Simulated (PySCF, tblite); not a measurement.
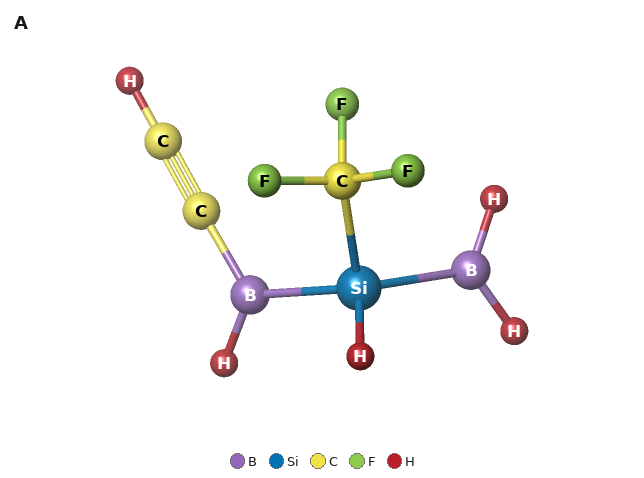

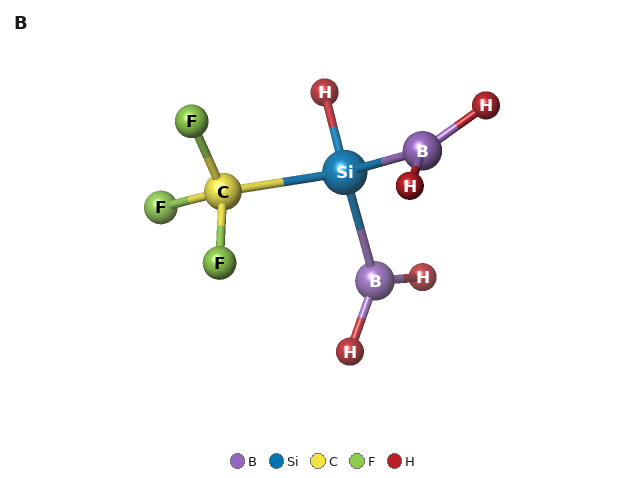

Two related species, optimised with GFN2-xTB; properties computed with PySCF 2.14.0. Both: charge 0, singlet.

Question. Identify both.

Answer. A is C3H5B2F3Si (B[Si@H](BC#C)C(F)(F)F), B is CH5B2F3Si (B[SiH](B)C(F)(F)F).

Compare them. With PBE0/pcSseg-1: dipole moment (D), HOMO–LUMO gap (eV), HOMO energy (Kohn–Sham orbital) (eV), shielding of Si (ppm), Hirshfeld charge of Si (e), IAO charge of Si (e). With B3LYP/def2-SVPD: lowest vertical singlet excitation (eV), mean static polarisability (bohr³). With GFN2-xTB: mean Si–B length (Å), mean Si–C length (Å), mean Si–H length (Å).

```tsv
quantity	A	B
dipole moment (D)	2.56	3.01
HOMO–LUMO gap (eV)	4.61	5.44
HOMO energy (Kohn–Sham orbital) (eV)	−8.03	−8.89
shielding of Si (ppm)	391.0	389.8
Hirshfeld charge of Si (e)	0.21	0.21
IAO charge of Si (e)	0.57	0.55
lowest vertical singlet excitation (eV)	3.10	3.99
mean static polarisability (bohr³)	96.1	72.9
mean Si–B length (Å)	1.966	1.961
mean Si–C length (Å)	1.976	1.977
mean Si–H length (Å)	1.483	1.482
```

Each is one conformer, and GFN2-xTB frequency runs at these geometries show minima.

The geometry is semi-empirical. Around B, Si such bond lengths and angles can be off by a tenth of an ångström or more and by several degrees, and values that hang on the shape move with them.

Wall times with 12 to 14 atoms in the input: PBE0/pcSseg-1 NMR shielding in PySCF (2 runs), 30 to 69 s each; TDDFT B3LYP/def2-SVPD in PySCF (2 runs), 46 to 94 s each. They ran on one thread of Arm Neoverse N1. Each time covers all that its run computed. The hosts were shared with other jobs, which can slow a run.
